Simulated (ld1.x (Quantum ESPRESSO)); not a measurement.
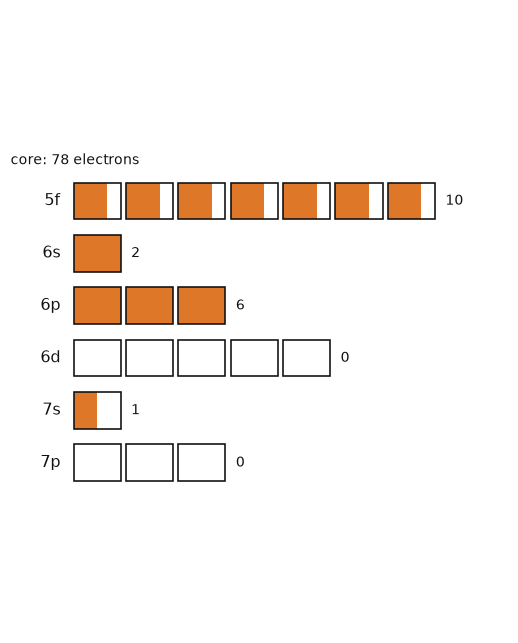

The valence shells of the reference configuration: a box for each of the 2l + 1 orbitals, shaded by the share of the shell that is filled, with the electron count at the right.

**Run report: Cf, pseudopotential generation (part 1 of 2)**

System: californium (Cf, Z = 98), core [Xe] 4f14 5d10, reference valence 5f10 6s2 6p6 6d0 7s1 7p0 (an ion of charge +1), valence charge 20.
Method: PAW potential, PBEsol, scalar-relativistic, made with ld1.x (Quantum ESPRESSO) 7.5.

## The input
```
 &input
   title='Cf', zed=98., rel=1, dft='PBESOL', iswitch=3,
   config='[Rn] 5f10 6d0 7s1 7p0',
   nld=4, rlderiv=3.40, eminld=-7.0, emaxld=5.0, deld=0.02
 /
 &inputp
   pseudotype=3, lpaw=.true., tm=.true., lloc=-1, rcloc=1.00,
   nlcc=.true., new_core_ps=.true., rcore=0.70,
   which_augfun='PSQ', rmatch_augfun_nc=.true.,
   file_pseudopw='Cf.UPF', file_wfcaegen='ae.wfc', file_wfcncgen='nc.wfc', file_beta='beta', file_chi='chi', file_wfcusgen='us.wfc'
 /
8
6S  1  0   2.00   0.00  1.65  2.00  0.0
7S  2  0   1.00   0.00  1.65  2.00  0.0
6P  2  1   6.00   0.00  2.15  2.45  0.0
7P  3  1   0.00   0.00  2.15  2.45  0.0
6D  3  2   0.00   0.00  2.85  3.15  0.0
6D  3  2   0.00   2.65  2.85  3.15  0.0
5F  4  3  10.00   0.00  0.85  1.05  0.0
5F  4  3   0.00   3.35  0.85  1.05  0.0
 &test
   configts(1)='5f10 6s2 6p6 6d0 7s1 7p0'
 /
```

## Input of the test run
```
 &input
   title='Cf', zed=98., rel=1, dft='PBESOL', iswitch=2,
   config='[Rn] 5f10 6d0 7s1 7p0'
 /
 &test
   file_pseudo='Cf.UPF', nconf=8,
   configts(1)='5f10 6s2 6p6 6d0 7s1 7p0',
   configts(2)='5f10 6s2 6p6 6d0 7s2 7p0',
   configts(3)='5f10 6s2 6p6 6d0 7s0 7p0',
   configts(4)='5f9 6s2 6p6 6d0 7s0 7p0',
   configts(5)='5f11 6s2 6p6 6d0 7s0 7p0',
   configts(6)='5f10 6s2 6p6 6d0.5 7s1.5 7p0',
   configts(7)='5f9 6s2 6p6 6d1 7s2 7p0',
   configts(8)='5f10 6s1 6p6 6d0 7s2 7p0'
 /
```

Hardware: 1 CPU thread, shared host.

Command:
```bash
ld1.x < Cf.in > Cf.out
```

## The program's output
```
     Program LD1 v.7.5
     --------------------------- All-electron run ----------------------------

     Cf
     scalar relativistic calculation

     atomic number is 98.00
     dft =PBESOL   lsd =0 sic =0 latt =0  beta=0.20 tr2=1.0E-14
     Exchange-correlation= PBESOL
                           (   1   4  10   8   0   0   0)
     mesh =1297 r(mesh) = 100.99111 a.u. xmin = -7.00 dx = 0.01250
     1 Ry =  13.60569312 eV, c = 137.03599908

     n l     nl                  e(Ry)          e(Ha)          e(eV)
     1 0     1S 1( 2.00)     -9981.1106     -4990.5553   -135799.9281
     2 0     2S 1( 2.00)     -1913.1606      -956.5803    -26029.8760
     2 1     2P 1( 6.00)     -1548.5943      -774.2972    -21069.6994
     3 0     3S 1( 2.00)      -492.9331      -246.4666     -6706.6967
     3 1     3P 1( 6.00)      -393.3421      -196.6710     -5351.6913
     4 0     4S 1( 2.00)      -130.4054       -65.2027     -1774.2562
     4 1     4P 1( 6.00)       -98.0020       -49.0010     -1333.3847
     3 2     3D 1(10.00)      -315.9249      -157.9625     -4298.3777
     5 0     5S 1( 2.00)       -30.0682       -15.0341      -409.0982
     5 1     5P 1( 6.00)       -19.7505        -9.8752      -268.7187
     4 2     4D 1(10.00)       -68.5364       -34.2682      -932.4852
     6 0     6S 1( 2.00)        -4.6351        -2.3175       -63.0635
     5 2     5D 1(10.00)        -9.7755        -4.8877      -133.0024
     4 3     4F 1(14.00)       -38.3497       -19.1748      -521.7737
     6 1     6P 1( 6.00)        -2.2687        -1.1344       -30.8675
     5 3     5F 1(10.00)        -0.7882        -0.3941       -10.7242
     6 2     6D 1( 0.00)        -0.4747        -0.2374        -6.4588
     7 0     7S 1( 1.00)        -0.6869        -0.3434        -9.3451
     7 1     7P 1( 0.00)        -0.3710        -0.1855        -5.0475

     final scf error:  6.8E-15 reached in  29 iterations

     Etot =  -65875.530921 Ry,  -32937.765461 Ha, -896282.258032 eV

     Ekin =   80008.774414 Ry,   40004.387207 Ha, 1088574.831829 eV
     Encl = -169082.565896 Ry,  -84541.282948 Ha,-2300485.504024 eV
     Eh   =   24243.240641 Ry,   12121.620320 Ha,  329846.092468 eV
     Exc  =   -1044.980081 Ry,    -522.490041 Ha,  -14217.678304 eV

     normalization and overlap integrals

     s(1S/1S) =  1.000000  <r> =   0.0124  <r2> =    0.0002  r(max) =   0.0072
     s(2S/2S) =  1.000000  <r> =   0.0519  <r2> =    0.0032  r(max) =   0.0435
     s(2P/2P) =  1.000000  <r> =   0.0494  <r2> =    0.0030  r(max) =   0.0379
     s(3S/3S) =  1.000000  <r> =   0.1342  <r2> =    0.0206  r(max) =   0.1243
     s(3P/3P) =  1.000000  <r> =   0.1401  <r2> =    0.0228  r(max) =   0.1291
     s(4S/4S) =  1.000000  <r> =   0.2887  <r2> =    0.0940  r(max) =   0.2767
     s(4P/4P) =  1.000000  <r> =   0.3141  <r2> =    0.1120  r(max) =   0.2982
     s(3D/3D) =  1.000000  <r> =   0.1278  <r2> =    0.0191  r(max) =   0.1057
     s(5S/5S) =  1.000000  <r> =   0.5886  <r2> =    0.3872  r(max) =   0.5641
     s(5P/5P) =  1.000000  <r> =   0.6670  <r2> =    0.4994  r(max) =   0.6313
     s(4D/4D) =  1.000000  <r> =   0.3248  <r2> =    0.1212  r(max) =   0.3020
     s(6S/6S) =  1.000000  <r> =   1.3009  <r2> =    1.8929  r(max) =   1.1794
     s(5D/5D) =  1.000000  <r> =   0.7733  <r2> =    0.6792  r(max) =   0.7065
     s(4F/4F) =  1.000000  <r> =   0.3157  <r2> =    0.1159  r(max) =   0.2567
     s(6P/6P) =  1.000000  <r> =   1.6543  <r2> =    3.0911  r(max) =   1.4406
     s(5F/5F) =  1.000000  <r> =   1.1930  <r2> =    1.7845  r(max) =   0.8737
     s(6D/6D) =  1.000000  <r> =   3.0172  <r2> =   10.8327  r(max) =   2.2592
     s(7S/7S) =  1.000000  <r> =   3.5601  <r2> =   14.2443  r(max) =   3.0880
     s(7P/7P) =  1.000000  <r> =   4.9982  <r2> =   28.0989  r(max) =   4.3277

     ------------------------ End of All-electron run ------------------------

     --------------------- Generating PAW atomic setup --------------------

      Generating local potential from pseudized AE potential:
      Matching radius rcloc =   1.0000

      Local pseudo, rcloc= 0.990 Estimated cut-off energy=    25.50 Ry

      Computing core charge for nlcc:

       r > 0.71 : true rho core
      Core charge pseudized with two Bessel functions
      Integrated core pseudo-charge :  28.42
      Wfc-us  6S rcutus= 1.994  Estimated cut-off energy=    13.85 Ry
      Wfc-us  7S rcutus= 1.994  Estimated cut-off energy=    27.44 Ry
      Wfc-us  6P rcutus= 2.435  Estimated cut-off energy=    14.28 Ry
      Wfc-us  7P rcutus= 2.435  Estimated cut-off energy=    25.87 Ry
      Wfc-us  6D rcutus= 3.127  Estimated cut-off energy=    11.69 Ry
      Wfc-us  6D rcutus= 3.127  Estimated cut-off energy=    11.63 Ry
      Wfc-us  5F rcutus= 1.041  Estimated cut-off energy=   142.80 Ry
      Wfc-us  5F rcutus= 1.041  Estimated cut-off energy=   157.41 Ry

     Required augmentation: PSQ   radius:    3.150000

     Q pseudized with Bessel functions
     Expected ecutrho=     967.6850 due to l1=  3   l2=  3

     Estimated PAW energy =-1258.796127 Ryd

     The PAW screened D coefficients
    34.26269    15.79385     0.00000     0.00000     0.00000     0.00000
     0.00000     0.00000
    15.79385     7.33245     0.00000     0.00000     0.00000     0.00000
     0.00000     0.00000
     0.00000     0.00000     4.15244     2.74085     0.00000     0.00000
     0.00000     0.00000
     0.00000     0.00000     2.74085     1.56844     0.00000     0.00000
     0.00000     0.00000
     0.00000     0.00000     0.00000     0.00000     0.21835     0.13312
     0.00000     0.00000
     0.00000     0.00000     0.00000     0.00000     0.13312     0.43683
     0.00000     0.00000
     0.00000     0.00000     0.00000     0.00000     0.00000     0.00000
    -0.05739    -0.02961
     0.00000     0.00000     0.00000     0.00000     0.00000     0.00000
    -0.02961     0.03639

     The PAW descreened D coefficients (US)
     1.98254     0.46607     0.00000     0.00000     0.00000     0.00000
     0.00000     0.00000
     0.46607    -1.89329     0.00000     0.00000     0.00000     0.00000
     0.00000     0.00000
     0.00000     0.00000     2.72217     0.12390     0.00000     0.00000
     0.00000     0.00000
     0.00000     0.00000     0.12390    -1.22781     0.00000     0.00000
     0.00000     0.00000
     0.00000     0.00000     0.00000     0.00000     1.67883     1.24806
     0.00000     0.00000
     0.00000     0.00000     0.00000     0.00000     1.24806     4.69207
     0.00000     0.00000
     0.00000     0.00000     0.00000     0.00000     0.00000     0.00000
     2.22911     2.14259
     0.00000     0.00000     0.00000     0.00000     0.00000     0.00000
     2.14259     2.64507

     ------------------- End of pseudopotential generation -------------------

     --------------------------- All-electron run ----------------------------

     Cf
     scalar relativistic calculation

     atomic number is 98.00
     dft = SLA  PW   PSX  PSC   lsd =0 sic =0 latt =0  beta=0.20 tr2=1.0E-14
     Exchange-correlation=  SLA  PW   PSX  PSC
                           (   1   4  10   8   0   0   0)
     mesh =1297 r(mesh) = 100.99111 a.u. xmin = -7.00 dx = 0.01250
     1 Ry =  13.60569312 eV, c = 137.03599908

     n l     nl                  e(Ry)          e(Ha)          e(eV)
     1 0     1S 1( 2.00)     -9981.1106     -4990.5553   -135799.9281
     2 0     2S 1( 2.00)     -1913.1606      -956.5803    -26029.8760
     2 1     2P 1( 6.00)     -1548.5943      -774.2972    -21069.6994
     3 0     3S 1( 2.00)      -492.9331      -246.4666     -6706.6967
     3 1     3P 1( 6.00)      -393.3421      -196.6710     -5351.6913
     4 0     4S 1( 2.00)      -130.4054       -65.2027     -1774.2562
     4 1     4P 1( 6.00)       -98.0020       -49.0010     -1333.3847
     3 2     3D 1(10.00)      -315.9249      -157.9625     -4298.3777
     5 0     5S 1( 2.00)       -30.0682       -15.0341      -409.0982
     5 1     5P 1( 6.00)       -19.7505        -9.8752      -268.7187
     4 2     4D 1(10.00)       -68.5364       -34.2682      -932.4852
     6 0     6S 1( 2.00)        -4.6351        -2.3175       -63.0635
     5 2     5D 1(10.00)        -9.7755        -4.8877      -133.0024
     4 3     4F 1(14.00)       -38.3497       -19.1748      -521.7737
     6 1     6P 1( 6.00)        -2.2687        -1.1344       -30.8675
     5 3     5F 1(10.00)        -0.7882        -0.3941       -10.7242
     6 2     6D 1( 0.00)        -0.4747        -0.2374        -6.4588
     7 0     7S 1( 1.00)        -0.6869        -0.3434        -9.3451
     7 1     7P 1( 0.00)        -0.3710        -0.1855        -5.0475

     final scf error:  6.8E-15 reached in  29 iterations

     Etot =  -65875.530921 Ry,  -32937.765461 Ha, -896282.258032 eV

     Ekin =   80008.774414 Ry,   40004.387207 Ha, 1088574.831829 eV
     Encl = -169082.565896 Ry,  -84541.282948 Ha,-2300485.504024 eV
     Eh   =   24243.240641 Ry,   12121.620320 Ha,  329846.092468 eV
     Exc  =   -1044.980081 Ry,    -522.490041 Ha,  -14217.678304 eV

     normalization and overlap integrals

     s(1S/1S) =  1.000000  <r> =   0.0124  <r2> =    0.0002  r(max) =   0.0072
     s(2S/2S) =  1.000000  <r> =   0.0519  <r2> =    0.0032  r(max) =   0.0435
     s(2P/2P) =  1.000000  <r> =   0.0494  <r2> =    0.0030  r(max) =   0.0379
     s(3S/3S) =  1.000000  <r> =   0.1342  <r2> =    0.0206  r(max) =   0.1243
     s(3P/3P) =  1.000000  <r> =   0.1401  <r2> =    0.0228  r(max) =   0.1291
     s(4S/4S) =  1.000000  <r> =   0.2887  <r2> =    0.0940  r(max) =   0.2767
     s(4P/4P) =  1.000000  <r> =   0.3141  <r2> =    0.1120  r(max) =   0.2982
     s(3D/3D) =  1.000000  <r> =   0.1278  <r2> =    0.0191  r(max) =   0.1057
     s(5S/5S) =  1.000000  <r> =   0.5886  <r2> =    0.3872  r(max) =   0.5641
     s(5P/5P) =  1.000000  <r> =   0.6670  <r2> =    0.4994  r(max) =   0.6313
     s(4D/4D) =  1.000000  <r> =   0.3248  <r2> =    0.1212  r(max) =   0.3020
     s(6S/6S) =  1.000000  <r> =   1.3009  <r2> =    1.8929  r(max) =   1.1794
     s(5D/5D) =  1.000000  <r> =   0.7733  <r2> =    0.6792  r(max) =   0.7065
     s(4F/4F) =  1.000000  <r> =   0.3157  <r2> =    0.1159  r(max) =   0.2567
     s(6P/6P) =  1.000000  <r> =   1.6543  <r2> =    3.0911  r(max) =   1.4406
     s(5F/5F) =  1.000000  <r> =   1.1930  <r2> =    1.7845  r(max) =   0.8737
     s(6D/6D) =  1.000000  <r> =   3.0172  <r2> =   10.8327  r(max) =   2.2592
     s(7S/7S) =  1.000000  <r> =   3.5601  <r2> =   14.2443  r(max) =   3.0880
     s(7P/7P) =  1.000000  <r> =   4.9982  <r2> =   28.0989  r(max) =   4.3277

     ------------------------ End of All-electron run ------------------------

     Computing logarithmic derivative in   3.39160
     Computing logarithmic derivative in   3.39160
     Computing the partial wave expansion
     R is outside the sphere for l=    0 j= 0.00
     R is outside the sphere for l=    0 j= 0.00
     R is outside the sphere for l=    1 j= 0.00
     R is outside the sphere for l=    1 j= 0.00
     R is outside the sphere for l=    2 j= 0.00
     R is outside the sphere for l=    2 j= 0.00
     R is outside the sphere for l=    3 j= 0.00
     R is outside the sphere for l=    3 j= 0.00

     ---------------------- Testing the pseudopotential ----------------------

     Cf
     scalar relativistic calculation

     atomic number is 98.00   valence charge is 20.00
     dft = SLA  PW   PSX  PSC   lsd =0 sic =0 latt =0  beta=0.20 tr2=1.0E-14
     mesh =1297 r(mesh) = 100.99111 xmin = -7.00 dx = 0.01250

     n l     nl             e AE (Ry)        e PS (Ry)    De AE-PS (Ry)
     4 3     5F   1(10.00)       -0.78821       -0.78813       -0.00008
     1 0     6S   1( 2.00)       -4.63508       -4.63506       -0.00002
     2 1     6P   1( 6.00)       -2.26872       -2.26871       -0.00001
     3 2     6D   1( 0.00)       -0.47471       -0.47469       -0.00003
     2 0     7S   1( 1.00)       -0.68685       -0.68683       -0.00002
     3 1     7P   1( 0.00)       -0.37098       -0.37098       -0.00001

     eps = 4.5E-15  iter = 16

     Etot =  -65875.530921 Ry,  -32937.765461 Ha, -896282.258032 eV
     Etotps = -1258.795480 Ry,    -629.397740 Ha,  -17126.785000 eV

     Ekin =     511.847580 Ry,     255.923790 Ha,    6964.041101 eV
     Encl =    -953.684885 Ry,    -476.842442 Ha,  -12975.543875 eV
     Ehrt =     228.022613 Ry,     114.011306 Ha,    3102.405697 eV
     Ecxc =   -1044.980788 Ry,    -522.490394 Ha,  -14217.687923 eV
     (Ecc =     -93.398542 Ry,     -46.699271 Ha,   -1270.751901 eV)

     ---------------------- End of pseudopotential test ----------------------
```

## Output of the test run (extracts)
```
     ---------------------- Testing the pseudopotential ----------------------

     Cf
     scalar relativistic calculation

     atomic number is 98.00   valence charge is 20.00
     dft =SLA  PW   PSX  PSC   lsd =0 sic =0 latt =0  beta=0.20 tr2=1.0E-14
     mesh =1297 r(mesh) = 100.99111 xmin = -7.00 dx = 0.01250

     n l     nl             e AE (Ry)        e PS (Ry)    De AE-PS (Ry)
     4 3     5F   1(10.00)       -0.78821       -0.78813       -0.00008
     1 0     6S   1( 2.00)       -4.63508       -4.63506       -0.00002
     2 1     6P   1( 6.00)       -2.26872       -2.26871       -0.00001
     3 2     6D   1( 0.00)       -0.47471       -0.47469       -0.00003
     2 0     7S   1( 1.00)       -0.68685       -0.68683       -0.00002
     3 1     7P   1( 0.00)       -0.37098       -0.37098       -0.00001

     eps = 8.8E-15  iter = 20

     Etot =  -65875.530921 Ry,  -32937.765461 Ha, -896282.258031 eV
     Etotps = -1258.795480 Ry,    -629.397740 Ha,  -17126.785002 eV

     Ekin =     511.847570 Ry,     255.923785 Ha,    6964.040957 eV
     Encl =    -953.684874 Ry,    -476.842437 Ha,  -12975.543736 eV
     Ehrt =     228.022613 Ry,     114.011307 Ha,    3102.405698 eV
     Ecxc =   -1044.980788 Ry,    -522.490394 Ha,  -14217.687921 eV
     (Ecc =     -93.398542 Ry,     -46.699271 Ha,   -1270.751901 eV)

     ---------------------- End of pseudopotential test ----------------------

     ---------------------- Testing the pseudopotential ----------------------

     Cf
     scalar relativistic calculation

     atomic number is 98.00   valence charge is 20.00
     dft =SLA  PW   PSX  PSC   lsd =0 sic =0 latt =0  beta=0.20 tr2=1.0E-14
     mesh =1297 r(mesh) = 100.99111 xmin = -7.00 dx = 0.01250

     n l     nl             e AE (Ry)        e PS (Ry)    De AE-PS (Ry)
     4 3     5F   1(10.00)       -0.30065       -0.30022       -0.00043
     1 0     6S   1( 2.00)       -4.14377       -4.14370       -0.00007
     2 1     6P   1( 6.00)       -1.77818       -1.77811       -0.00006
     3 2     6D   1( 0.00)       -0.05731       -0.05731        0.00000
     2 0     7S   1( 2.00)       -0.29415       -0.29419        0.00004
     3 1     7P   1( 0.00)       -0.06161       -0.06157       -0.00004

     eps = 2.2E-15  iter = 13

     Etot =  -65876.017129 Ry,  -32938.008565 Ha, -896288.873222 eV
     Etotps = -1259.282179 Ry,    -629.641089 Ha,  -17133.406881 eV
     dEtot_ae =      -0.486208 Ry
     dEtot_ps =      -0.486699 Ry,   Delta E=       0.000492 Ry

     Ekin =     511.830939 Ry,     255.915470 Ha,    6963.814693 eV
     Encl =    -963.361553 Ry,    -481.680777 Ha,  -13107.201657 eV
     Ehrt =     237.517600 Ry,     118.758800 Ha,    3231.591582 eV
     Ecxc =   -1045.269166 Ry,    -522.634583 Ha,  -14221.611499 eV
     (Ecc =     -93.398542 Ry,     -46.699271 Ha,   -1270.751901 eV)

     ---------------------- End of pseudopotential test ----------------------

     ---------------------- Testing the pseudopotential ----------------------

     Cf
     scalar relativistic calculation

     atomic number is 98.00   valence charge is 20.00
     dft =SLA  PW   PSX  PSC   lsd =0 sic =0 latt =0  beta=0.20 tr2=1.0E-14
     mesh =1297 r(mesh) = 100.99111 xmin = -7.00 dx = 0.01250

     n l     nl             e AE (Ry)        e PS (Ry)    De AE-PS (Ry)
     4 3     5F   1(10.00)       -1.34888       -1.34929        0.00041
     1 0     6S   1( 2.00)       -5.20133       -5.20100       -0.00033
     2 1     6P   1( 6.00)       -2.83052       -2.83019       -0.00033
     3 2     6D   1( 0.00)       -0.95983       -0.95877       -0.00106
     2 0     7S   1( 0.00)       -1.11939       -1.11870       -0.00069
     3 1     7P   1( 0.00)       -0.71830       -0.71777       -0.00053

     eps = 7.6E-15  iter = 12

     Etot =  -65874.631178 Ry,  -32937.315589 Ha, -896270.016393 eV
     Etotps = -1257.895199 Ry,    -628.947599 Ha,  -17114.536052 eV
     dEtot_ae =       0.899744 Ry
     dEtot_ps =       0.900281 Ry,   Delta E=      -0.000537 Ry

     Ekin =     511.972979 Ry,     255.986489 Ha,    6965.747235 eV
     Encl =    -942.766752 Ry,    -471.383376 Ha,  -12826.995116 eV
     Ehrt =     217.591233 Ry,     108.795616 Ha,    2960.479540 eV
     Ecxc =   -1044.692658 Ry,    -522.346329 Ha,  -14213.767711 eV
     (Ecc =     -93.398542 Ry,     -46.699271 Ha,   -1270.751901 eV)

     ---------------------- End of pseudopotential test ----------------------

     ---------------------- Testing the pseudopotential ----------------------

     Cf
     scalar relativistic calculation

     atomic number is 98.00   valence charge is 20.00
     dft =SLA  PW   PSX  PSC   lsd =0 sic =0 latt =0  beta=0.20 tr2=1.0E-14
     mesh =1297 r(mesh) = 100.99111 xmin = -7.00 dx = 0.01250

     n l     nl             e AE (Ry)        e PS (Ry)    De AE-PS (Ry)
     4 3     5F   1( 9.00)       -2.41699       -2.42683        0.00983  !
     1 0     6S   1( 2.00)       -6.23940       -6.24451        0.00511  !
     2 1     6P   1( 6.00)       -3.78438       -3.78658        0.00220
     3 2     6D   1( 0.00)       -1.71399       -1.71390       -0.00010
     2 0     7S   1( 0.00)       -1.74730       -1.74809        0.00079
     3 1     7P   1( 0.00)       -1.22872       -1.22689       -0.00183

     eps = 5.0E-15  iter = 16

     Etot =  -65872.755576 Ry,  -32936.377788 Ha, -896244.497535 eV
     Etotps = -1256.018341 Ry,    -628.009170 Ha,  -17089.000104 eV
     dEtot_ae =       2.775345 Ry
     dEtot_ps =       2.777139 Ry,   Delta E=      -0.001794 Ry

     Ekin =     504.429119 Ry,     252.214560 Ha,    6863.107796 eV
     Encl =    -916.404492 Ry,    -458.202246 Ha,  -12468.318295 eV
     Ehrt =     199.247694 Ry,      99.623847 Ha,    2710.902987 eV
     Ecxc =   -1043.290662 Ry,    -521.645331 Ha,  -14194.692591 eV
     (Ecc =     -93.398542 Ry,     -46.699271 Ha,   -1270.751901 eV)

     ---------------------- End of pseudopotential test ----------------------
```

(Continued in part 2.) Outcome of the run: generated, but the overlap operator is not positive, so unusable.

Time and hardware: the calculation behind this took 4.8 s on one thread (processor not recorded).
